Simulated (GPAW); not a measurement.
# Co K ELNES/XANES of Mn2Co2C (P4/mmm) from DFT

What does one-electron theory with a core hole give for the Co K edge of Mn2Co2C (P4/mmm)?

Program: GPAW 26.7.0. Level of theory: X-ray absorption from dipole matrix elements to empty bands, plane-wave PAW LDA. Results are calculated unless marked as measured.

### 1. The starting structure

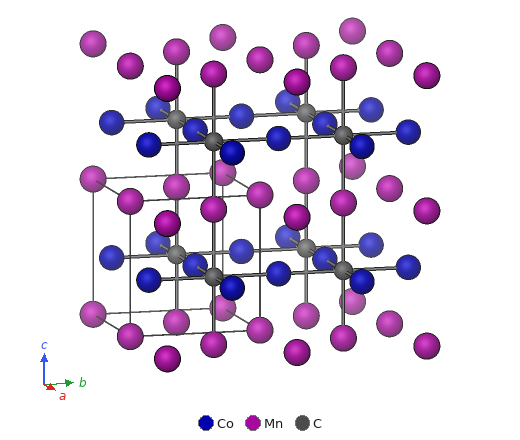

Start, viewed slightly off an axis; cobalt blue, manganese purple, carbon dark grey. 2×2×2 cells are drawn. Some periodic images of atoms are drawn too.

Coordinates:

```xyz
5
Lattice="3.7592 0.0000 0.0000 0.0000 3.7592 0.0000 0.0000 0.0000 3.8244" Properties=species:S:1:pos:R:3 pbc="T T T"
Co    0.0000    1.8796    1.9122
Co    1.8796    0.0000    1.9122
Mn    1.8796    1.8796    0.0000
Mn    0.0000    0.0000    0.0000
C     1.8796    1.8796    1.9122
```

### 2. Ground state of the crystal

A plain self-consistent run shows whether there is a gap and which moments survive; both decide the set-up of the core-hole run.

The input, scf.py:

```python
import numpy as np
from ase import Atoms
from ase.parallel import parprint, paropen
from gpaw import GPAW, PW, FermiDirac, Mixer, MixerDif, setup_paths
from gpaw.test import gen
setup_paths.insert(0, '.')
gen('Co', name='nch1s', xcname='LDA', corehole=(1, 0, 0), write_xml=True)
from gpaw.mpi import world
world.barrier()

atoms = Atoms('Co2Mn2C',
    cell=[[3.759191, 0, 0],
     [0, 3.759191, 0],
     [0, 0, 3.824369]],
    scaled_positions=[[0, 0.5, 0.5],
     [0.5, 0, 0.5],
     [0.5, 0.5, 0],
     [0, 0, 0],
     [0.5, 0.5, 0.5]],
    magmoms=[3.0, 3.0, 4.0, 4.0, 0.0],
    pbc=True)
atoms.calc = calc = GPAW(legacy_gpaw=True, mode=PW(430), xc='LDA', setups={0: 'nch1s'},
    kpts={'size': (7, 7, 7), 'gamma': True}, occupations=FermiDirac(0.05),
    charge=0, mixer=MixerDif(0.05, 8, 50), maxiter=150,
    convergence={'density': 0.0001}, txt='scf.txt')
energy = atoms.get_potential_energy() + calc.get_reference_energy()
ef = calc.get_fermi_level()
out = dict(energy=energy, fermi=ef, forces=atoms.get_forces().tolist(), magmoms=atoms.get_magnetic_moments().tolist())
parprint(f'all-electron energy {energy:.4f} eV, Fermi level {ef:.4f} eV')
ev = np.array([[calc.get_eigenvalues(k, s) for k in range(len(calc.get_ibz_k_points()))] for s in range(calc.get_number_of_spins())])
out['homo'], out['lumo'], out['counts'] = ev[ev < ef].max(), ev[ev > ef].min(), sorted(set((ev < ef).sum((0, 2)).tolist()))
out['filled'] = (ev[:, 0] < ef).sum(1).tolist()
import json
with paropen('out.json', 'w') as f:
    json.dump(out, f)
```

Started as:

```
$ OMP_NUM_THREADS=1 mpirun -n 4 gpaw python scf.py
```

Numbers of over 12 decimals in the logs are rounded to 6 here.

Output:

```text
Input parameters:
  convergence: {density: 0.0001}
  kpts: {gamma: True,
         size: (7, 7, 7)}
  maxiter: 150
  mixer: {backend: pulay,
          beta: 0.05,
          method: difference,
          nmaxold: 8,
          weight: 50}
  mode: {ecut: 430.0,
         name: pw}
  occupations: {fixmagmom: False,
                name: fermi-dirac,
                width: 0.05}
  setups: {0: nch1s}

Initialize ...

[... PAW data sets ...]

Reference energy: -139606.279898  # eV

Spin-polarized calculation.
Initial magnetic moment: 14.000000

[... convergence settings ...]
Symmetries present (total): 8
  [... symmetry matrices ...]

343 k-points: 7 x 7 x 7 Monkhorst-Pack grid
64 k-points in the irreducible part of the Brillouin zone
       k-points in crystal coordinates                weights
   0:     0.00000000    0.00000000    0.00000000          1/343
   1:     0.00000000    0.00000000    0.14285714          2/343
   2:     0.00000000    0.00000000    0.28571429          2/343
   3:     0.00000000    0.00000000    0.42857143          2/343
   4:     0.00000000    0.14285714    0.00000000          2/343
   5:     0.00000000    0.14285714    0.14285714          4/343
   6:     0.00000000    0.14285714    0.28571429          4/343
   7:     0.00000000    0.14285714    0.42857143          4/343
   8:     0.00000000    0.28571429    0.00000000          2/343
   9:     0.00000000    0.28571429    0.14285714          4/343
          ...
  63:     0.42857143    0.42857143    0.42857143          8/343

Wave functions: Plane wave expansion
  Cutoff energy: 430.000 eV
  Number of coefficients (min, max): 1069, 1117
  Pulay-stress correction: 0.000000 eV/Ang^3 (de/decut=0.000000)
  Using FFTW library
  Wavefunction extrapolation:
    Improved wavefunction reuse through dual PAW basis

Occupation numbers: Fermi-Dirac:
  width: 0.0500  # eV

Eigensolver
   Davidson(niter=2)

Densities:
  Coarse grid: 18*18*20 grid
  Fine grid: 36*36*40 grid
  Total Charge: 0.000000

Density mixing:
  Method: difference
  Backend: pulay
  Linear mixing parameter: 0.05
  old densities: 8
  Width of damping distribution: 1.1
  Damping of long wavelength oscillations: 50

[... Hamiltonian set-up ...]
Number of atoms: 5
Number of atomic orbitals: 48
Number of bands in calculation: 44
Number of valence electrons: 52
Bands to converge: occupied

... initialized

Initializing position-dependent things.

Density initialized from atomic densities
Creating initial wave functions:
  44 bands from LCAO basis set

Positions:
   0 Co     0.000000    1.879595    1.912184    ( 0.0000,  0.0000,  3.0000)
   1 Co     1.879595    0.000000    1.912184    ( 0.0000,  0.0000,  3.0000)
   2 Mn     1.879595    1.879595    0.000000    ( 0.0000,  0.0000,  4.0000)
   3 Mn     0.000000    0.000000    0.000000    ( 0.0000,  0.0000,  4.0000)
   4 C      1.879595    1.879595    1.912184    ( 0.0000,  0.0000,  0.0000)

Unit cell:
           periodic     x           y           z      points  spacing
  1. axis:    yes    3.759191    0.000000    0.000000    18     0.2088
  2. axis:    yes    0.000000    3.759191    0.000000    18     0.2088
  3. axis:    yes    0.000000    0.000000    3.824369    20     0.1912

  Lengths:   3.759191   3.759191   3.824369
  Angles:   90.000000  90.000000  90.000000

Effective grid spacing dv^(1/3) = 0.2028

iter:   1   -48.669509                   +14.0196
iter:   2   -49.272267   -0.76  -1.47    +11.2426
iter:   3   -49.275194   -1.49  -1.53    +7.6275
iter:   4   -49.125232   -2.45  -1.76    +7.3394
iter:   5   -49.197747   -3.26  -1.85    +7.0537
iter:   6   -49.330051   -2.83  -1.81    +7.1758
iter:   7   -49.186152   -2.65  -1.89    +6.9777
iter:   8   -49.187202   -3.21  -2.34    +6.4319
iter:   9   -49.177941c  -3.92  -2.34    +6.5755
iter:  10   -49.155993   -3.63  -2.34    +6.4587
[... 107 further cycles ...]
iter: 118   -49.436306c  -6.67  -3.90    +2.7849
iter: 119   -49.436301c  -7.26  -3.94    +2.7801
iter: 120   -49.436298c  -8.17c -3.91    +2.7791
iter: 121   -49.436326c  -7.35  -3.93    +2.7771
iter: 122   -49.436352c  -6.82  -3.77    +2.7791
iter: 123   -49.436324c  -7.00  -3.57    +2.7760
iter: 124   -49.436344c  -7.61c -3.75    +2.7735
iter: 125   -49.436315c  -6.59  -3.63    +2.7802
iter: 126   -49.436337c  -6.50  -4.11c   +2.7793
iter: 127   -49.436309c  -7.61c -4.17c   +2.7805

Converged after 127 iterations.

Dipole moment: (-0.000000, 0.000000, -0.000000) |e|*Ang

Total magnetic moment: (0.000000, 0.000000, 2.780509)
Local magnetic moments:
   0 Co ( 0.000000,  0.000000,  0.349193)
   1 Co ( 0.000000,  0.000000,  0.349192)
   2 Mn ( 0.000000,  0.000000, -1.539635)
   3 Mn ( 0.000000,  0.000000,  3.388293)
   4 C  ( 0.000000,  0.000000,  0.049912)

Energy contributions relative to reference atoms: (reference = -139606.279898)

Kinetic:        +20.600726
Potential:      -18.515253
External:        +0.000000
XC:             -52.307811
Entropy (-ST):   -0.047857
Local:           +0.809958
SIC:             +0.000000
--------------------------
Free energy:    -49.460237
Extrapolated:   -49.436309

Spin contamination: 1.640173 electrons
Showing only first 2 kpts
                      Up                     Down
 Kpt  Band  Eigenvalues  Occupancy  Eigenvalues  Occupancy
  0    24      9.00954    0.99893      9.56606    0.01356
  0    25      9.29213    0.76707      9.56722    0.01326
  0    26      9.29223    0.76672      9.56730    0.01324
  0    27      9.35112    0.50302     10.75467    0.00000

  1    24      9.00643    0.99900      9.47720    0.07519
  1    25      9.11479    0.99132      9.69573    0.00103
  1    26      9.11489    0.99131      9.69579    0.00103
  1    27      9.22643    0.92455     10.70775    0.00000

Fermi level: 9.35172

No gap
No difference between direct/indirect transitions

Forces in eV/Ang:
  0 Co    0.00000    0.00000    0.00000
  1 Co    0.00000    0.00000    0.00000
  2 Mn    0.00000    0.00000    0.00000
  3 Mn   -0.00000    0.00000    0.00000
  4 C    -0.00000    0.00000    0.00000
Scalar-relativistic atomic LDA calculation for Co (Cobalt, Z=27)
Core hole in 1s state (1s occupation: 2.0)
600 radial gridpoints.
|------------------------------------------------|
|------------------------------------------------|
[... the atom generator's iteration count ...]

Energy contributions:
-------------------------
Kinetic:    +1407.487514
XC:           -56.894172
Potential:  -2741.124007
-------------------------
Total:      -1390.530665

state      eigenvalue         ekin         rmax
-----------------------------------------------
1s^2.0 :  -278.329246   360.404936        0.037
2s^2.0 :   -32.958468    66.437405        0.214
2p^6.0 :   -28.277481    64.905163        0.172
3s^2.0 :    -3.742611    14.568668        0.669
3p^6.0 :    -2.407833    12.764863        0.678
3d^7.0 :    -0.310948     8.018762        0.664
4s^2.0 :    -0.208457     1.257002        2.302
4p^0.0 :    -0.050964     0.555593        3.214
-----------------------------------------------
(units: Bohr and Hartree)

Generating PAW setup
Kinetic energy of the core from tauc = 1359.856883
Cutoffs:
rc(s)=1.900
rc(p)=2.000
rc(d)=1.900
rc(vbar)=1.710
rc(comp)=1.900
rc(nct)=2.000

Kinetic energy of the core states: 1348.842173
Charge: 0.0
Core electrons: 18.0
Valence electrons: 9.0
Pseudo-core charge: 1.122927
Shape function alpha=2.770
Pseudo-electron charge 5.474171
state    eigenvalue         norm
--------------------------------
4s(2) :    -0.208457     0.996153
*s    :     0.791543
4p(0) :    -0.050964     0.994237
*p    :     0.949036
3d(7) :    -0.310948     0.336991
*d    :     0.689052
--------------------------------

Diagonalizing with gridspacing h=0.050

state   all-electron     PAW
-------------------------------
4s:      -0.208457    -0.208580
4p:      -0.050964    -0.050994
3d:      -0.310948    -0.311607
*f:                    0.071191
-------------------------------
all-electron energy -139655.7162 eV, Fermi level 9.3517 eV
```

It took 4.8 min on 4 MPI ranks of Arm Neoverse V1, shared host; peak memory 0.26 GiB; 19 min of CPU time.

The mesh shows no gap, so the system is treated as a metal and the core electron is put at the Fermi level (neutral cell).

Site moments (μB): 0.35, 0.35, -1.54, 3.39, 0.05.

### 3. Spectrum without a core hole, Co atom 1

Without a hole the spectrum is the empty density of states of the right symmetry on the absorber, weighted by matrix elements. It needs only the small cell and serves as the baseline. The data set with a hole of occupation 0 only carries the core orbital.

The absorber has 2 C at 1.88 Å (linear, site symmetry mmm).

The input, xas.py:

```python
import numpy as np
from ase import Atoms
from ase.parallel import parprint, paropen
from gpaw import GPAW, PW, FermiDirac, Mixer, MixerDif, setup_paths
from gpaw.test import gen
setup_paths.insert(0, '.')
gen('Co', name='nch1s', xcname='LDA', corehole=(1, 0, 0), write_xml=True)
from gpaw.mpi import world
world.barrier()

atoms = Atoms('Co2Mn2C',
    cell=[[3.759191, 0, 0],
     [0, 3.759191, 0],
     [0, 0, 3.824369]],
    scaled_positions=[[0, 0.5, 0.5],
     [0.5, 0, 0.5],
     [0.5, 0.5, 0],
     [0, 0, 0],
     [0.5, 0.5, 0.5]],
    magmoms=[3.0, 3.0, 4.0, 4.0, 0.0],
    pbc=True)
atoms.calc = calc = GPAW(legacy_gpaw=True, mode=PW(430), xc='LDA', setups={0: 'nch1s'},
    kpts={'size': (9, 9, 9), 'gamma': True}, occupations=FermiDirac(0.1),
    charge=0, mixer=MixerDif(0.05, 8, 50), maxiter=150,
    convergence={'density': 0.0001}, txt='scf.txt')
energy = atoms.get_potential_energy() + calc.get_reference_energy()
ef = calc.get_fermi_level()
out = dict(energy=energy, fermi=ef, forces=atoms.get_forces().tolist(), magmoms=atoms.get_magnetic_moments().tolist())
parprint(f'all-electron energy {energy:.4f} eV, Fermi level {ef:.4f} eV')
ev = np.array([[calc.get_eigenvalues(k, s) for k in range(len(calc.get_ibz_k_points()))] for s in range(calc.get_number_of_spins())])
out['homo'], out['lumo'], out['counts'] = ev[ev < ef].max(), ev[ev > ef].min(), sorted(set((ev < ef).sum((0, 2)).tolist()))
out['filled'] = (ev[:, 0] < ef).sum(1).tolist()

from ase.units import Ha
from gpaw.xas import dipole_matrix_elements
nb = int(calc.get_number_of_electrons() / 2) + 55
top = nb
nscf = calc.fixed_density(kpts={'size': (5, 5, 5), 'gamma': True},
    convergence={'eigenstates': 1.0}, txt='nscf.txt')
nscf.diagonalize_full_hamiltonian(nbands=nb)
cell = atoms.cell.array
ops = [cell.T @ U.T @ np.linalg.inv(cell.T) for U in nscf.wfs.kd.symmetry.op_scc]
E = np.arange(-25, 34, 0.1)
fwhm = np.interp(E, [4, 25], [1.33, 3.5])
Y, X, zero, highest = 0, 0, 1e9, 1e9
for spin in range(nscf.get_number_of_spins()):
    wfs = nscf.wfs
    A = dipole_matrix_elements(wfs.setups[0])
    eps = np.zeros((wfs.kd.nibzkpts, nb))
    d = np.zeros((3, A.shape[1], wfs.kd.nibzkpts, nb), complex)
    for kpt in wfs.kpt_u:
        if kpt.s == spin and 0 in kpt.P_ani:
            eps[kpt.k] = kpt.eps_n * Ha
            d[:, :, kpt.k] = (kpt.weight * wfs.nspins / 2) ** 0.5 * np.inner(A, kpt.P_ani[0])
    world.sum(eps)
    world.sum(d)
    T = np.einsum('amkn,bmkn->abkn', d, d.conj()).real
    T = sum(np.einsum('ai,ijkn,bj->abkn', R, T, R) for R in ops) / len(ops)
    empty = eps > ef
    zero, highest = min(zero, eps[empty].min()), min(highest, eps[:, top - 1].min())
    lines = [(eps, T, empty)] if spin == 0 else lines + [(eps, T, empty)]
for eps, T, empty in lines:
    f = np.einsum('aakn->akn', T).reshape(3, -1)
    x = eps.ravel() - zero
    w = np.interp(x, E, fwhm) / 2.35482
    g = np.exp(-0.5 * ((E[:, None] - x) / w) ** 2) / (w * (2 * np.pi) ** 0.5)
    Y = Y + (f * empty.ravel()) @ g.T
    X = X + (f * ~empty.ravel()) @ g.T
out.update(E=E.round(2).tolist(), xas=Y.tolist(), xes=X.tolist(), zero=zero, valid=highest - zero, nk=len(eps), nb=nb)
for i in range(0, len(E), 10):
    parprint(f'{E[i]:7.2f}', *(f'{v:10.3e}' for v in Y[:, i]))
import json
with paropen('out.json', 'w') as f:
    json.dump(out, f)
```

Started as:

```
$ OMP_NUM_THREADS=1 mpirun -n 4 gpaw python xas.py
```

Output:

```text
Input parameters:
  convergence: {density: 0.0001}
  kpts: {gamma: True,
         size: (9, 9, 9)}
  maxiter: 150
  mixer: {backend: pulay,
          beta: 0.05,
          method: difference,
          nmaxold: 8,
          weight: 50}
  mode: {ecut: 430.0,
         name: pw}
  occupations: {fixmagmom: False,
                name: fermi-dirac,
                width: 0.1}
  setups: {0: nch1s}

Initialize ...

[...]
4s:      -0.208457    -0.208580
4p:      -0.050964    -0.050994
3d:      -0.310948    -0.311607
*f:                    0.071191
-------------------------------
all-electron energy -139655.7183 eV, Fermi level 9.3577 eV
 -25.00 5.900e-254 1.112e-253 8.938e-254
 -24.00 3.378e-244 6.155e-244 4.956e-244
 -23.00 1.237e-234 2.172e-234 1.749e-234
 -22.00 2.900e-225 4.889e-225 3.933e-225
[...]
32.00  9.272e-07  9.440e-07  9.948e-07
  33.00  6.869e-07  6.288e-07  6.805e-07
[key lines of the parts left out:]
Converged after 111 iterations.
Dipole moment: (0.000000, -0.000000, 0.000000) |e|*Ang
Free energy:    -49.526832
Fermi level: 9.35769
```

The job ended after 9.2 min (4 MPI ranks; peak memory 0.47 GiB; 37 min of CPU time).

The Co K spectrum, Co atom 1, no core hole (energy from the lowest empty level; intensity scaled to a mean of 1 over the first 20 eV; polarised curves are means over the symmetry-equivalent atoms):

```
E (eV)  isotropic  ε ⊥ c  ε ∥ c
  -2.0       0.00   0.00   0.00
  -0.5       0.05   0.04   0.07
   1.0       0.48   0.51   0.40
   2.5       0.32   0.38   0.20
   4.0       0.38   0.34   0.44
   5.5       0.58   0.51   0.70
   7.0       0.54   0.46   0.70
   8.5       0.62   0.53   0.80
  10.0       1.33   1.04   1.90
  11.5       1.60   1.29   2.22
  13.0       1.27   1.14   1.54
  14.5       1.30   1.19   1.51
  16.0       1.25   1.26   1.23
  17.5       1.51   1.66   1.22
  19.0       1.86   2.05   1.49
  20.5       1.88   1.95   1.72
  22.0       1.75   1.79   1.69
  23.5       1.74   1.84   1.52
  25.0       1.62   1.78   1.32
  26.5       1.63   1.78   1.33
  28.0       2.25   2.43   1.89
  29.5       3.54   3.70   3.21
  31.0       3.47   3.46   3.49
```

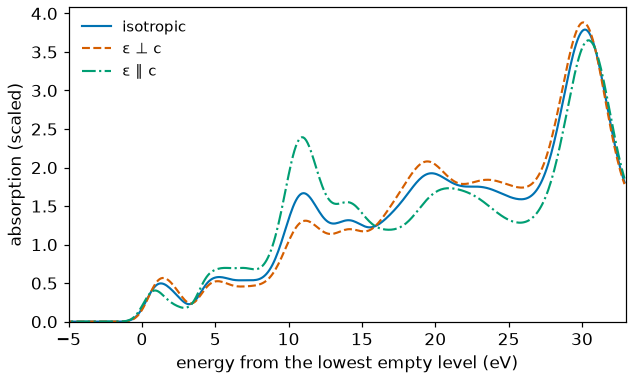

The Co K edge, Co atom 1, no core hole: main maxima at 1.3, 11.0 and 19.7 eV.

Main maxima below 30 eV (height): 1.3 eV (0.50), 11.0 eV (1.67) and 19.7 eV (1.93). A K edge sees empty p states, which here mix into the lowest empty bands, so that weight starts at the zero.

The same matrix elements for filled bands give the Co K emission of Co atom 1 (ground-state approximation; energy from the lowest empty level, largest value 1):

```
E (eV)  emission
 -24.0      0.00
 -22.5      0.00
 -21.0      0.00
 -19.5      0.00
 -18.0      0.00
 -16.5      0.00
 -15.0      0.00
 -13.5      0.06
 -12.0      0.39
 -10.5      0.06
  -9.0      0.00
  -7.5      0.15
  -6.0      0.72
  -4.5      0.92
  -3.0      0.87
  -1.5      0.66
   0.0      0.17
   1.5      0.00
   3.0      0.00
```

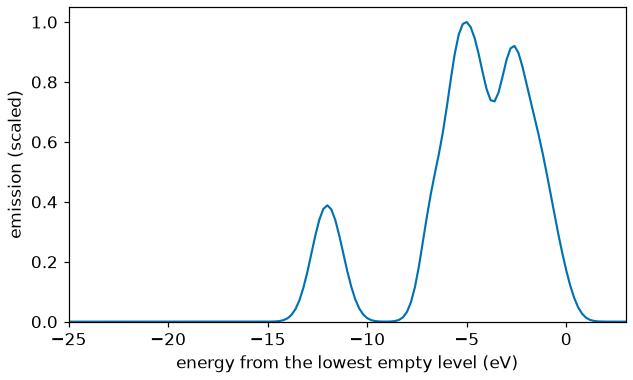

X-ray emission from the filled bands.

Emission maxima: -12.0 eV (0.39), -5.0 eV (1.00) and -2.6 eV (0.92).

### 4. Reference energy of the supercell

The photon energy needs a difference of total energies, so the cell and mesh of the coming hole run are first run without a hole.

Changes to scf.py since step 2:

```diff
@@ -10,15 +10,30 @@
 
-atoms = Atoms('Co2Mn2C',
-    cell=[[3.759191, 0, 0],
-     [0, 3.759191, 0],
-     [0, 0, 3.824369]],
-    scaled_positions=[[0, 0.5, 0.5],
+atoms = Atoms('Co8Mn8C4',
+    cell=[[3.759191, 3.759191, 3.824369],
+     [-3.759191, 3.759191, -3.824369],
+     [-3.759191, 3.759191, 3.824369]],
+    scaled_positions=[[0.25, 0, 0.25],
+     [0.75, 0.5, 0.25],
+     [0.25, 0.5, 0.75],
+     [0.75, 0, 0.75],
+     [0.25, 0.75, 0],
+     [0.75, 0.25, 0],
+     [0.25, 0.25, 0.5],
+     [0.75, 0.75, 0.5],
+     [0.5, 0.25, 0.75],
+     [0, 0.75, 0.75],
+     [0.5, 0.75, 0.25],
+     [0, 0.25, 0.25],
+     [0, 0, 0],
+     [0.5, 0.5, 0],
+     [0, 0.5, 0.5],
      [0.5, 0, 0.5],
-     [0.5, 0.5, 0],
-     [0, 0, 0],
-     [0.5, 0.5, 0.5]],
-    magmoms=[3.0, 3.0, 4.0, 4.0, 0.0],
+     [0.5, 0, 0],
+     [0, 0.5, 0],
+     [0.5, 0.5, 0.5],
+     [0, 0, 0.5]],
+    magmoms=[3.0, 3.0, 3.0, 3.0, 3.0, 3.0, 3.0, 3.0, 4.0, 4.0, 4.0, 4.0, 4.0, 4.0, 4.0, 4.0, 0.0, 0.0, 0.0, 0.0],
     pbc=True)
 atoms.calc = calc = GPAW(legacy_gpaw=True, mode=PW(430), xc='LDA', setups={0: 'nch1s'},
-    kpts={'size': (7, 7, 7), 'gamma': True}, occupations=FermiDirac(0.05),
+    kpts={'size': (3, 3, 3), 'gamma': True}, occupations=FermiDirac(0.1),
     charge=0, mixer=MixerDif(0.05, 8, 50), maxiter=150,
```

Started as:

```
$ OMP_NUM_THREADS=1 mpirun -n 4 gpaw python scf.py
```

Output:

```text
Input parameters:
  convergence: {density: 0.0001}
  kpts: {gamma: True,
         size: (3, 3, 3)}
  maxiter: 150
  mixer: {backend: pulay,
          beta: 0.05,
          method: difference,
          nmaxold: 8,
          weight: 50}
  mode: {ecut: 430.0,
         name: pw}
  occupations: {fixmagmom: False,
                name: fermi-dirac,
                width: 0.1}
  setups: {0: nch1s}

Initialize ...

[...]
*s    :     0.791543
4p(0) :    -0.050964     0.994237
*p    :     0.949036
3d(7) :    -0.310948     0.336991
*d    :     0.689052
--------------------------------

Diagonalizing with gridspacing h=0.050

state   all-electron     PAW
-------------------------------
4s:      -0.208457    -0.208580
4p:      -0.050964    -0.050994
3d:      -0.310948    -0.311607
*f:                    0.071191
-------------------------------
all-electron energy -558622.8837 eV, Fermi level 9.3633 eV
[key lines of the parts left out:]
Converged after 73 iterations.
Dipole moment: (0.000048, 0.000037, 0.000034) |e|*Ang
Free energy:   -198.119434
Fermi level: 9.36332
```

Wall time 13 min (4 MPI ranks); peak memory 0.46 GiB; 50 min of CPU time.

Reference energy: -558622.884 eV with the cores included.

(Continued in part 2 of 3.)

[Banner, clock and machine lines of the logs are left out without a mark of their own.]

[Logs are printed without paths, hosts, clocks, repeated set-up lines and the standing remarks that a program may print on its own settings, such as how far it seeks lower states.]

[Hosts, paths, dates, database ids (printed as entryN), source tags and the programs' standing remarks are cut or masked in the printed files.]

[Lists of maxima count a maximum above −3 eV only where it reaches 4 % of the highest in the window and stands out from its surroundings by 2 % of it (1.5 % where it reaches 55 %); shoulders and weaker maxima are passed over, and of the rest the first, up to two pre-edge ones and the few strongest are named.]
